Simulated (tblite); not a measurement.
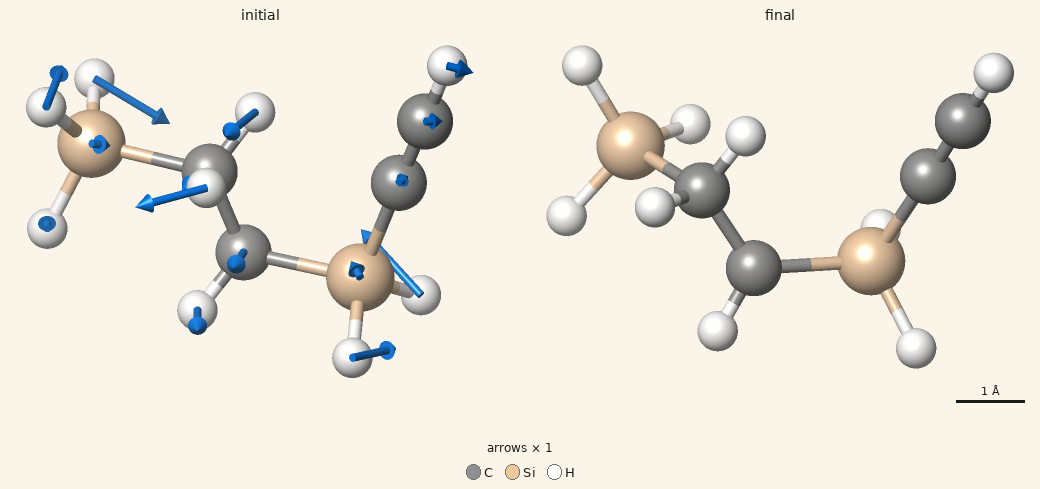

The structure of C4H9Si2 (multiplicity 2) before (left) and after (right) a relaxation, at one scale. The blue arrows give the displacements, at their true length.

A ball-and-stick model, seen at a tilt.

Theory: GFN2-xTB geometry optimisation, gas phase (tblite). 

**Describe what moved and what it gained.**

An H atom moves most after the best rigid fit: 1.41 Å. By element the largest moves are H 1.41 Å, C 1.00 Å, Si 0.40 Å. Near-neighbour distances that change, for instance: C–Si 1.887 → 1.932 Å, C–C 1.503 → 1.460 Å, C–H 1.118 → 1.090 Å, C–Si 1.828 → 1.856 Å. Among the angles between lasting bonds that change: Si–C–C 108.6° → 123.5°, C–Si–H 111.8° → 106.0°, Si–C–H 114.9° → 120.3°. Among other motions, groups turn about C–Si by about 30°. Over 115 geometry steps the energy falls by 14.8 kcal/mol.

Run time: the GFN2-xTB geometry optimisation behind this (15 atoms in its input) needed 0.78 s of wall time on one thread of Arm Neoverse V1, with a peak memory of 0.18 GiB. The host was shared with other jobs.
